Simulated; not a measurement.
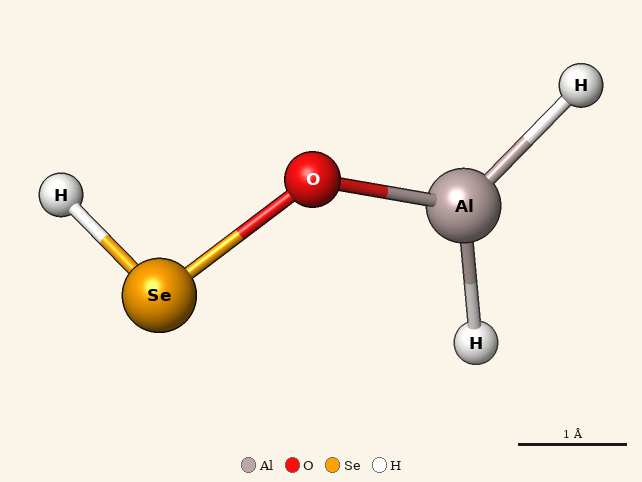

Ball-and-stick drawing of a structure. Every bond is drawn as one stick, whatever its order.

The geometry was computed by an optimisation with PBE0-D4/def2-TZVP. No frequency run is at hand to confirm it as a minimum.

Question: What is the molecular formula?

Answer: AlH₃OSe, 6 atoms: 1 aluminium, 3 hydrogen, 1 oxygen and 1 selenium.

Question: How many sets of symmetry-equivalent atoms are there?

Answer: 6: 1 Al, 1 O, 1 Se, 1 H, 1 H, 1 H.

Question: Count the bonded pairs by element.

Answer: 2 Al–H, 1 Al–O, 1 O–Se, 1 Se–H. Sticks follow a distance rule.

Question: Give the symmetry (Schoenflies symbol).

Answer: C1.

The parts below concern this one geometry. Atoms keep their numbers from picture to picture.

## Dipole moment

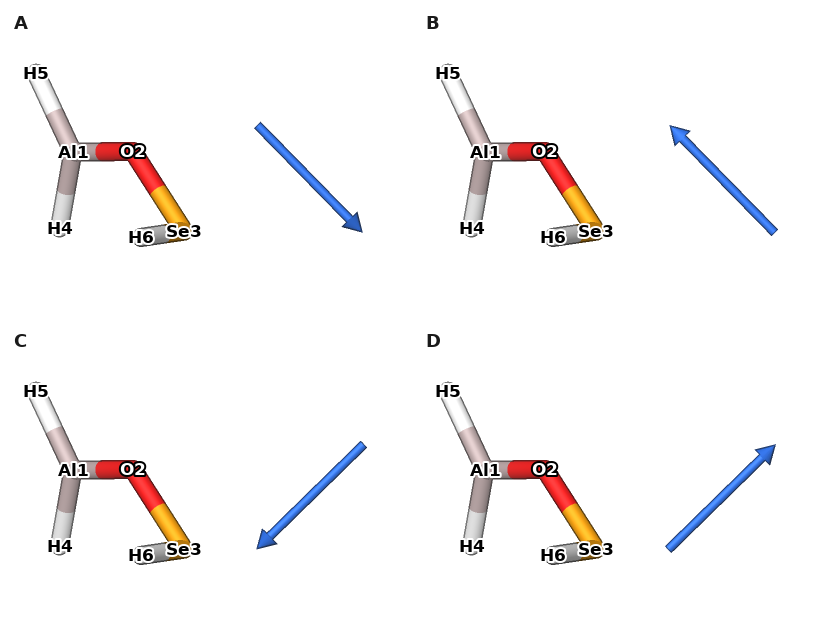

The same molecule four times, each with an arrow. No frequency run is at hand to confirm it as a minimum. Properties computed with RKS PBE0-D4/def2-TZVP.

Question: Which arrow points along the dipole moment, from the negative to the positive end?

Answer: C. The dipole moment is 0.87 D; it points from the side of O2 to the side of H4 (the outermost atoms at the two ends).

## Electronic properties

No frequency run is at hand to confirm it as a minimum. Method: RKS PBE0-D4/def2-TZVPP.

Computed properties:

- HOMO energy (Kohn–Sham orbital): −6.46 eV
- LUMO energy (Kohn–Sham orbital): −1.27 eV
- HOMO–LUMO gap: 5.19 eV

## Charges

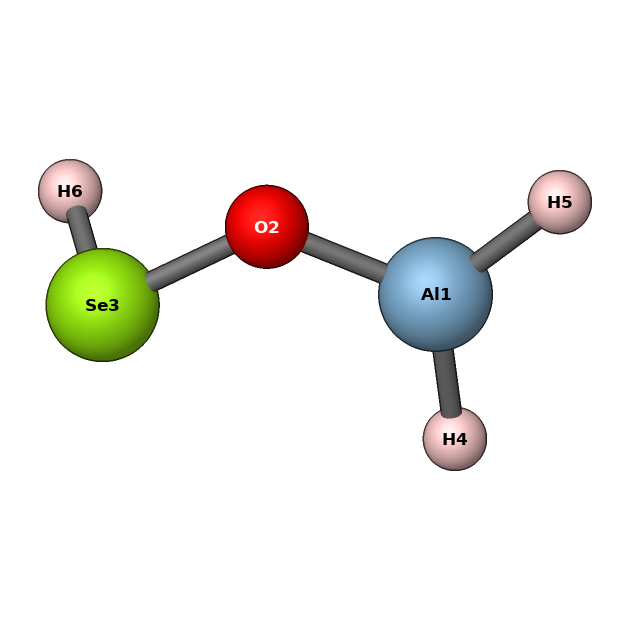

The questions are on Mulliken charges. No frequency run is at hand to confirm it as a minimum. Method: RKS PBE0-D4/def2-TZVP.

Question: Which atom carries the highest charge (most positive or least negative)?

Answer: Al1 (0.44 e).

Question: And the lowest?

Answer: O2 (−0.42 e).

List the Mulliken charges.

```
atom  value (e)
 Al1       0.44
  O2      −0.42
 Se3       0.04
  H4      −0.09
  H5      −0.09
  H6       0.12
```

Mulliken values depend strongly on the basis set and can even reverse the polarity of a bond.

Wall times with 6 atoms in the input: PBE0-D4/def2-TZVPP, 3 s; PBE0-D4/def2-TZVP, 38 s. They ran on 2 threads of Arm Neoverse V1. Launch command: `dft run in.yaml --threads 2 --pin off --events-out ev --progress --plain --max-ram 4352MiB`. The times give a sense of scale, and aren't a controlled comparison. The hosts were shared, so the times are rough. The program was a development build.
